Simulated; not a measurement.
Geometry relaxation, with input and output: Si₂H₃ClOF₂ (part 2 of 2)

Si₂H₃ClOF₂; RKS PBE0-D4/def2-TZVP.

### Trajectory as extended XYZ, continued
```
9
Properties=species:S:1:pos:R:3:forces:R:3 step=13 energy=-35801.64934
Si   -0.7437    0.0023    1.4902   -0.0171   0.0074  -0.0059
O    -0.2241   -0.2074    0.0025   -0.0096   0.0084   0.0065
Si    0.5345   -1.0534   -1.1901   -0.0091  -0.0021   0.0099
F    -2.2773   -0.3387    1.5848    0.0420   0.0095  -0.0009
F    -0.5769    1.5112    1.9000   -0.0036  -0.0332  -0.0104
Cl    0.2574   -1.1484    2.8094   -0.0060   0.0053  -0.0066
H     1.1349   -0.0744   -2.1246   -0.0042  -0.0028   0.0036
H    -0.4687   -1.8903   -1.8906    0.0112   0.0070   0.0034
H     1.5866   -1.9087   -0.5899   -0.0036   0.0006   0.0005
9
Properties=species:S:1:pos:R:3:forces:R:3 step=14 energy=-35801.64960
Si   -0.7469    0.0014    1.4875   -0.0371   0.0116  -0.0239
O    -0.2590   -0.2157   -0.0105   -0.0112   0.0040   0.0141
Si    0.5308   -1.0536   -1.1892   -0.0040  -0.0055   0.0231
F    -2.2812   -0.3297    1.6094    0.0649   0.0175   0.0042
F    -0.5618    1.5099    1.8918   -0.0106  -0.0413  -0.0138
Cl    0.2719   -1.1522    2.7902   -0.0059   0.0007  -0.0044
H     1.1438   -0.0685   -2.1088   -0.0027  -0.0032   0.0002
H    -0.4500   -1.8975   -1.9128    0.0089   0.0142   0.0082
H     1.5751   -1.9021   -0.5658   -0.0023   0.0019  -0.0078
9
Properties=species:S:1:pos:R:3:forces:R:3 step=15 energy=-35801.64983
Si   -0.7488    0.0012    1.4853   -0.0404   0.0033  -0.0183
O    -0.2793   -0.2207   -0.0178    0.0058  -0.0021   0.0115
Si    0.5300   -1.0538   -1.1869   -0.0104   0.0016   0.0051
F    -2.2818   -0.3255    1.6255    0.0417   0.0156   0.0002
F    -0.5557    1.5096    1.8844   -0.0045  -0.0233  -0.0069
Cl    0.2788   -1.1542    2.7787    0.0061  -0.0020   0.0023
H     1.1496   -0.0659   -2.0990    0.0013   0.0001   0.0022
H    -0.4405   -1.8976   -1.9229    0.0034   0.0026   0.0025
H     1.5703   -1.9010   -0.5555   -0.0030   0.0042   0.0015
9
Properties=species:S:1:pos:R:3:forces:R:3 step=16 energy=-35801.64992
Si   -0.7518   -0.0006    1.4818   -0.0054  -0.0045  -0.0054
O    -0.3031   -0.2272   -0.0267   -0.0019  -0.0064  -0.0002
Si    0.5264   -1.0541   -1.1860    0.0129   0.0118   0.0175
F    -2.2835   -0.3185    1.6430    0.0093   0.0002   0.0027
F    -0.5467    1.5069    1.8756   -0.0009   0.0092   0.0026
Cl    0.2908   -1.1568    2.7633   -0.0039  -0.0007  -0.0021
H     1.1584   -0.0616   -2.0846   -0.0085  -0.0026  -0.0070
H    -0.4300   -1.9009   -1.9356    0.0007   0.0008  -0.0066
H     1.5620   -1.8951   -0.5391   -0.0022  -0.0077  -0.0016
9
Properties=species:S:1:pos:R:3:forces:R:3 step=17 energy=-35801.63225 accepted=F
Si   -0.7764   -0.0117    1.4877   -0.1694   0.1206  -0.2055
O    -0.4312   -0.3491   -0.0400    0.0898  -0.0708   0.1783
Si    0.5275   -1.0728   -1.1905   -0.2506   0.2577   0.0430
F    -2.3203   -0.2324    1.7682    0.4947   0.0563  -0.1470
F    -0.4668    1.5085    1.7978   -0.0823  -0.3542  -0.1012
Cl    0.2902   -1.1586    2.7621   -0.0501   0.0379  -0.0362
H     1.1576   -0.0054   -2.0157   -0.1008  -0.0741   0.0818
H    -0.3549   -1.9226   -2.0432    0.1548   0.0787   0.1602
H     1.5970   -1.8639   -0.5346   -0.0860  -0.0521   0.0267
9
Properties=species:S:1:pos:R:3:forces:R:3 step=18 energy=-35801.64999
Si   -0.7528   -0.0004    1.4826    0.0035  -0.0069   0.0083
O    -0.3078   -0.2363   -0.0251   -0.0011   0.0042  -0.0049
Si    0.5275   -1.0547   -1.1858    0.0016  -0.0027  -0.0017
F    -2.2841   -0.3160    1.6494   -0.0016   0.0023  -0.0005
F    -0.5448    1.5087    1.8698   -0.0007  -0.0001  -0.0026
Cl    0.2904   -1.1537    2.7664   -0.0006   0.0020   0.0010
H     1.1568   -0.0576   -2.0813   -0.0010   0.0005   0.0015
H    -0.4252   -1.8996   -1.9427    0.0006   0.0003  -0.0009
H     1.5626   -1.8983   -0.5416   -0.0008   0.0005  -0.0002
9
Properties=species:S:1:pos:R:3:forces:R:3 step=19 energy=-35801.64999
Si   -0.7556   -0.0024    1.4824   -0.0030   0.0047  -0.0052
O    -0.3282   -0.2515   -0.0291    0.0026  -0.0081   0.0085
Si    0.5271   -1.0563   -1.1860   -0.0215   0.0136  -0.0018
F    -2.2876   -0.3058    1.6679    0.0202   0.0016  -0.0080
F    -0.5343    1.5083    1.8579   -0.0011  -0.0144  -0.0069
Cl    0.2941   -1.1530    2.7636   -0.0036   0.0033  -0.0039
H     1.1581   -0.0488   -2.0693   -0.0013  -0.0050   0.0080
H    -0.4125   -1.9020   -1.9593    0.0088   0.0043   0.0084
H     1.5615   -1.8965   -0.5362   -0.0011   0.0000   0.0010
9
Properties=species:S:1:pos:R:3:forces:R:3 step=20 energy=-35801.65001
Si   -0.7538   -0.0017    1.4821   -0.0048   0.0029  -0.0047
O    -0.3190   -0.2413   -0.0285    0.0011  -0.0089   0.0024
Si    0.5264   -1.0553   -1.1858   -0.0024   0.0105   0.0039
F    -2.2854   -0.3115    1.6585    0.0088  -0.0004  -0.0019
F    -0.5396    1.5079    1.8645    0.0005  -0.0013  -0.0006
Cl    0.2938   -1.1542    2.7629   -0.0014   0.0005  -0.0016
H     1.1589   -0.0541   -2.0745   -0.0022  -0.0018   0.0002
H    -0.4190   -1.9011   -1.9509    0.0016   0.0014   0.0017
H     1.5603   -1.8966   -0.5365   -0.0011  -0.0027   0.0005
9
Properties=species:S:1:pos:R:3:forces:R:3 step=21 energy=-35801.65003
Si   -0.7541   -0.0016    1.4827    0.0011   0.0018   0.0058
O    -0.3212   -0.2478   -0.0270   -0.0007   0.0016  -0.0030
Si    0.5266   -1.0556   -1.1860   -0.0002  -0.0050  -0.0041
F    -2.2852   -0.3109    1.6620   -0.0045   0.0009  -0.0021
F    -0.5391    1.5092    1.8599    0.0010  -0.0060  -0.0028
Cl    0.2936   -1.1511    2.7659    0.0031   0.0012   0.0025
H     1.1586   -0.0510   -2.0711    0.0005   0.0015   0.0009
H    -0.4168   -1.8998   -1.9553   -0.0002   0.0025   0.0014
H     1.5601   -1.8993   -0.5393    0.0000   0.0015   0.0013
9
Properties=species:S:1:pos:R:3:forces:R:3 step=22 energy=-35801.65004
Si   -0.7547   -0.0023    1.4827    0.0027   0.0036   0.0046
O    -0.3254   -0.2524   -0.0274   -0.0015   0.0015  -0.0001
Si    0.5266   -1.0561   -1.1861   -0.0037  -0.0024  -0.0052
F    -2.2858   -0.3090    1.6657   -0.0029  -0.0002  -0.0018
F    -0.5369    1.5091    1.8563    0.0005  -0.0057  -0.0027
Cl    0.2949   -1.1498    2.7662    0.0013   0.0008   0.0015
H     1.1588   -0.0486   -2.0678    0.0023   0.0006   0.0018
H    -0.4143   -1.8993   -1.9596    0.0013   0.0006   0.0021
H     1.5597   -1.8997   -0.5384    0.0000   0.0012  -0.0002
9
Properties=species:S:1:pos:R:3:forces:R:3 step=23 energy=-35801.65006
Si   -0.7568   -0.0042    1.4830    0.0041   0.0093  -0.0002
O    -0.3413   -0.2687   -0.0288   -0.0014   0.0000   0.0054
Si    0.5258   -1.0574   -1.1867   -0.0092  -0.0008  -0.0038
F    -2.2878   -0.3028    1.6803    0.0042  -0.0013  -0.0025
F    -0.5298    1.5093    1.8431   -0.0012  -0.0106  -0.0040
Cl    0.2994   -1.1446    2.7677   -0.0020   0.0011  -0.0019
H     1.1611   -0.0398   -2.0548    0.0010  -0.0020   0.0043
H    -0.4050   -1.8982   -1.9752    0.0041   0.0027   0.0036
H     1.5570   -1.9016   -0.5368    0.0004   0.0017  -0.0009
9
Properties=species:S:1:pos:R:3:forces:R:3 step=24 energy=-35801.65007
Si   -0.7571   -0.0048    1.4829   -0.0002   0.0090  -0.0038
O    -0.3468   -0.2734   -0.0295   -0.0011  -0.0030   0.0053
Si    0.5248   -1.0582   -1.1869   -0.0026   0.0063   0.0010
F    -2.2878   -0.3018    1.6850    0.0059  -0.0008  -0.0016
F    -0.5281    1.5095    1.8384   -0.0011  -0.0090  -0.0023
Cl    0.3018   -1.1425    2.7676   -0.0011   0.0005  -0.0015
H     1.1633   -0.0374   -2.0490   -0.0018  -0.0024   0.0009
H    -0.4028   -1.8972   -1.9807    0.0037   0.0016   0.0027
H     1.5554   -1.9022   -0.5359   -0.0017  -0.0023  -0.0007
9
Properties=species:S:1:pos:R:3:forces:R:3 step=25 energy=-35801.65008
Si   -0.7573   -0.0052    1.4828   -0.0034   0.0076  -0.0055
O    -0.3504   -0.2764   -0.0300    0.0008  -0.0037   0.0040
Si    0.5244   -1.0582   -1.1869   -0.0023   0.0049   0.0024
F    -2.2877   -0.3018    1.6882    0.0060  -0.0003  -0.0003
F    -0.5275    1.5098    1.8351   -0.0009  -0.0060  -0.0003
Cl    0.3040   -1.1405    2.7674   -0.0004  -0.0001  -0.0010
H     1.1648   -0.0356   -2.0454   -0.0009  -0.0024   0.0009
H    -0.4009   -1.8959   -1.9844    0.0013   0.0009   0.0004
H     1.5531   -1.9040   -0.5351   -0.0002  -0.0009  -0.0006
9
Properties=species:S:1:pos:R:3:forces:R:3 step=26 energy=-35801.65008
Si   -0.7576   -0.0053    1.4827   -0.0061   0.0036  -0.0055
O    -0.3542   -0.2792   -0.0305    0.0030  -0.0040   0.0013
Si    0.5239   -1.0584   -1.1866   -0.0008   0.0034   0.0013
F    -2.2872   -0.3026    1.6916    0.0047   0.0008   0.0009
F    -0.5276    1.5102    1.8316   -0.0008  -0.0016   0.0017
Cl    0.3070   -1.1380    2.7670    0.0009  -0.0005   0.0002
H     1.1672   -0.0344   -2.0411    0.0003  -0.0009   0.0008
H    -0.3992   -1.8936   -1.9889   -0.0013  -0.0007  -0.0008
H     1.5503   -1.9065   -0.5340    0.0001   0.0000   0.0000
9
Properties=species:S:1:pos:R:3:forces:R:3 step=27 energy=-35801.65009
Si   -0.7581   -0.0058    1.4826   -0.0052   0.0004  -0.0058
O    -0.3599   -0.2844   -0.0312    0.0035  -0.0031   0.0018
Si    0.5234   -1.0589   -1.1865   -0.0024   0.0017   0.0002
F    -2.2871   -0.3027    1.6970    0.0050   0.0017   0.0012
F    -0.5270    1.5107    1.8265   -0.0015  -0.0003   0.0018
Cl    0.3107   -1.1346    2.7667    0.0004  -0.0001  -0.0001
H     1.1701   -0.0319   -2.0351    0.0006  -0.0008   0.0015
H    -0.3967   -1.8911   -1.9953   -0.0006  -0.0002  -0.0003
H     1.5471   -1.9093   -0.5328    0.0002   0.0006  -0.0003
9
Properties=species:S:1:pos:R:3:forces:R:3 step=28 energy=-35801.65009
Si   -0.7584   -0.0058    1.4822   -0.0034  -0.0046  -0.0034
O    -0.3637   -0.2871   -0.0319    0.0032  -0.0013   0.0007
Si    0.5227   -1.0592   -1.1864    0.0007  -0.0015   0.0007
F    -2.2862   -0.3050    1.7011    0.0014   0.0025   0.0015
F    -0.5287    1.5116    1.8228   -0.0015   0.0031   0.0018
Cl    0.3155   -1.1306    2.7657    0.0009   0.0002   0.0003
H     1.1746   -0.0309   -2.0292   -0.0005   0.0000  -0.0004
H    -0.3958   -1.8878   -2.0008   -0.0008   0.0010  -0.0013
H     1.5426   -1.9133   -0.5317    0.0001   0.0005   0.0001
9
Properties=species:S:1:pos:R:3:forces:R:3 step=29 energy=-35801.65010
Si   -0.7588   -0.0059    1.4819   -0.0002  -0.0068  -0.0014
O    -0.3687   -0.2912   -0.0327    0.0025  -0.0007   0.0024
Si    0.5219   -1.0602   -1.1861    0.0006   0.0015  -0.0040
F    -2.2850   -0.3082    1.7068   -0.0009   0.0024   0.0015
F    -0.5315    1.5129    1.8176   -0.0016   0.0039   0.0005
Cl    0.3223   -1.1244    2.7650    0.0001   0.0007  -0.0004
H     1.1805   -0.0298   -2.0213    0.0004  -0.0003   0.0005
H    -0.3950   -1.8819   -2.0093    0.0007  -0.0003   0.0015
H     1.5368   -1.9193   -0.5301   -0.0016  -0.0004  -0.0007
9
Properties=species:S:1:pos:R:3:forces:R:3 step=30 energy=-35801.65010
Si   -0.7590   -0.0060    1.4817    0.0027  -0.0050   0.0006
O    -0.3715   -0.2935   -0.0333    0.0024   0.0007   0.0032
Si    0.5214   -1.0605   -1.1861   -0.0017  -0.0021  -0.0050
F    -2.2838   -0.3120    1.7110   -0.0013   0.0012   0.0008
F    -0.5355    1.5142    1.8139   -0.0015   0.0019  -0.0012
Cl    0.3287   -1.1184    2.7646   -0.0014   0.0012  -0.0013
H     1.1867   -0.0293   -2.0151   -0.0004  -0.0011   0.0017
H    -0.3950   -1.8766   -2.0155    0.0017   0.0020   0.0016
H     1.5307   -1.9258   -0.5294   -0.0006   0.0011  -0.0005
9
Properties=species:S:1:pos:R:3:forces:R:3 step=31 energy=-35801.65011
Si   -0.7590   -0.0060    1.4816    0.0009   0.0016   0.0011
O    -0.3737   -0.2952   -0.0337    0.0021  -0.0001   0.0039
Si    0.5206   -1.0613   -1.1862    0.0004  -0.0002  -0.0031
F    -2.2818   -0.3185    1.7155    0.0006  -0.0004  -0.0003
F    -0.5424    1.5163    1.8097   -0.0003  -0.0037  -0.0026
Cl    0.3373   -1.1100    2.7644   -0.0018   0.0016  -0.0017
H     1.1958   -0.0298   -2.0070   -0.0031  -0.0024   0.0015
H    -0.3967   -1.8685   -2.0235    0.0031   0.0033   0.0021
H     1.5225   -1.9347   -0.5290   -0.0018   0.0002  -0.0008
9
Properties=species:S:1:pos:R:3:forces:R:3 step=32 energy=-35801.65012
Si   -0.7587   -0.0059    1.4816   -0.0038   0.0064   0.0013
O    -0.3735   -0.2952   -0.0336    0.0030  -0.0011   0.0036
Si    0.5204   -1.0617   -1.1863   -0.0013  -0.0002  -0.0031
F    -2.2802   -0.3237    1.7174    0.0036  -0.0006  -0.0012
F    -0.5479    1.5178    1.8076    0.0006  -0.0075  -0.0026
Cl    0.3426   -1.1044    2.7648   -0.0009   0.0015  -0.0010
H     1.2013   -0.0307   -2.0029   -0.0020  -0.0034   0.0027
H    -0.3984   -1.8627   -2.0277    0.0026   0.0028   0.0018
H     1.5169   -1.9415   -0.5292   -0.0016   0.0022  -0.0015
9
Properties=species:S:1:pos:R:3:forces:R:3 step=33 energy=-35801.65012
Si   -0.7583   -0.0058    1.4818   -0.0079   0.0108   0.0017
O    -0.3719   -0.2942   -0.0332    0.0032  -0.0034   0.0020
Si    0.5202   -1.0621   -1.1864   -0.0007   0.0011  -0.0013
F    -2.2788   -0.3289    1.7179    0.0071  -0.0008  -0.0017
F    -0.5534    1.5190    1.8065    0.0007  -0.0092  -0.0020
Cl    0.3470   -1.0991    2.7658   -0.0005   0.0005  -0.0004
H     1.2064   -0.0322   -1.9999   -0.0013  -0.0025   0.0019
H    -0.4009   -1.8572   -2.0308    0.0013   0.0014   0.0012
H     1.5122   -1.9475   -0.5300   -0.0020   0.0021  -0.0014
9
Properties=species:S:1:pos:R:3:forces:R:3 step=34 energy=-35801.65013
Si   -0.7577   -0.0054    1.4822   -0.0102   0.0110   0.0022
O    -0.3688   -0.2926   -0.0324    0.0026  -0.0044   0.0002
Si    0.5199   -1.0626   -1.1866   -0.0011   0.0013   0.0006
F    -2.2764   -0.3371    1.7182    0.0090   0.0001  -0.0021
F    -0.5615    1.5209    1.8051    0.0005  -0.0090  -0.0006
Cl    0.3531   -1.0914    2.7676    0.0001   0.0004   0.0000
H     1.2137   -0.0346   -1.9960    0.0000  -0.0013   0.0006
H    -0.4049   -1.8492   -2.0347    0.0006   0.0003   0.0004
H     1.5054   -1.9561   -0.5315   -0.0015   0.0016  -0.0014
9
Properties=species:S:1:pos:R:3:forces:R:3 step=35 energy=-35801.65014
Si   -0.7574   -0.0049    1.4826   -0.0062   0.0084   0.0033
O    -0.3661   -0.2915   -0.0314    0.0019  -0.0044  -0.0014
Si    0.5195   -1.0631   -1.1868    0.0005  -0.0001  -0.0015
F    -2.2740   -0.3457    1.7188    0.0078   0.0007  -0.0017
F    -0.5701    1.5228    1.8035   -0.0009  -0.0066  -0.0005
Cl    0.3599   -1.0824    2.7696   -0.0008   0.0000  -0.0005
H     1.2218   -0.0371   -1.9913   -0.0006  -0.0006   0.0013
H    -0.4089   -1.8404   -2.0397    0.0004   0.0007   0.0015
H     1.4979   -1.9657   -0.5335   -0.0021   0.0019  -0.0005
9
Properties=species:S:1:pos:R:3:forces:R:3 step=36 energy=-35801.65014
Si   -0.7568   -0.0045    1.4827   -0.0034   0.0031   0.0008
O    -0.3641   -0.2911   -0.0309   -0.0005  -0.0007   0.0017
Si    0.5193   -1.0635   -1.1872    0.0000   0.0003   0.0018
F    -2.2720   -0.3515    1.7189    0.0040   0.0019  -0.0008
F    -0.5757    1.5242    1.8022   -0.0008  -0.0051  -0.0001
Cl    0.3641   -1.0768    2.7710    0.0000   0.0009  -0.0003
H     1.2270   -0.0382   -1.9879   -0.0006  -0.0022  -0.0007
H    -0.4120   -1.8347   -2.0425    0.0023   0.0010  -0.0001
H     1.4929   -1.9718   -0.5345   -0.0010   0.0008  -0.0022
9
Properties=species:S:1:pos:R:3:forces:R:3 step=37 energy=-35801.65014
Si   -0.7569   -0.0045    1.4829   -0.0024   0.0019   0.0006
O    -0.3642   -0.2912   -0.0307    0.0009  -0.0010   0.0008
Si    0.5194   -1.0635   -1.1871   -0.0011   0.0002  -0.0013
F    -2.2722   -0.3509    1.7188    0.0025   0.0015  -0.0004
F    -0.5753    1.5241    1.8025   -0.0006  -0.0034  -0.0003
Cl    0.3636   -1.0770    2.7713    0.0001   0.0005  -0.0002
H     1.2263   -0.0384   -1.9886    0.0007  -0.0003   0.0007
H    -0.4114   -1.8349   -2.0425    0.0004  -0.0002   0.0007
H     1.4934   -1.9715   -0.5348   -0.0004   0.0009  -0.0006
```

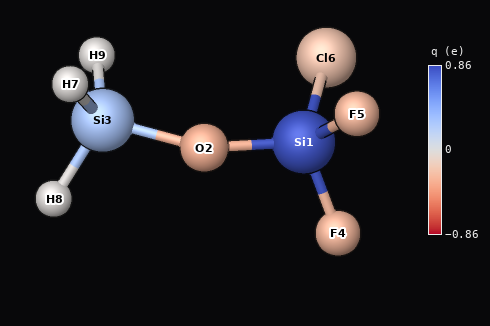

Mulliken charges, as the colour of each atom (ball-and-stick view, seen at a tilt; atoms are numbered from 1 in the order of the input; Mulliken charges depend strongly on the basis). By element: Si +0.28 to +0.82, O −0.31, F −0.27, Cl −0.20 and H −0.02 e.

The run was set up as follows.

### The input
```yaml
crystal:
  periodic: [false, false, false]
  atoms:
    - {symbol: Si, position_ang: [-0.710888, 0.009436, 1.468225]}
    - {symbol: O, position_ang: [-0.060528, -0.003447, 0.003241]}
    - {symbol: Si, position_ang: [0.528469, -1.034476, -1.164396]}
    - {symbol: F, position_ang: [-2.203221, -0.480336, 1.411091]}
    - {symbol: F, position_ang: [-0.711670, 1.493042, 1.981118]}
    - {symbol: Cl, position_ang: [0.305106, -1.155415, 2.754969]}
    - {symbol: H, position_ang: [1.161451, -0.184463, -2.193981]}
    - {symbol: H, position_ang: [-0.601723, -1.807169, -1.729301]}
    - {symbol: H, position_ang: [1.515615, -1.945086, -0.539183]}
basis:
  gaussian: {orbitals: def2-TZVP}
hamiltonian: {xc: pbe0, dispersion: d4}
relax: {f_tol: 0.005, max_steps: 200}
```

Command:
```bash
dft run in.yaml --threads 4 --pin off --events-out ev --progress --plain --max-ram 66560MiB --backend cuda --devices 0, --max-vram 37GiB
```

### Key numbers

| quantity | value |
| --- | --- |
| outcome | converged |
| total energy | −35801.6502 eV |
| mean-field energy | −35801.4301 eV |
| dispersion energy | −0.2201 eV |
| SCF solution under orbital rotations | stable |
| largest force (length of the vector) at the end | 0.004 eV/Å |
| dipole moment | 1.94 D |
| hardware | 4 CPU threads and a GPU, shared host |
| wall time | 45 s (CPU time 62 s) |
| peak memory | 0.89 GiB |

Hardware used: one NVIDIA H100 GPU, with 4 threads of AMD EPYC 7R13. The machine and GPU were shared, and the program was a development build.
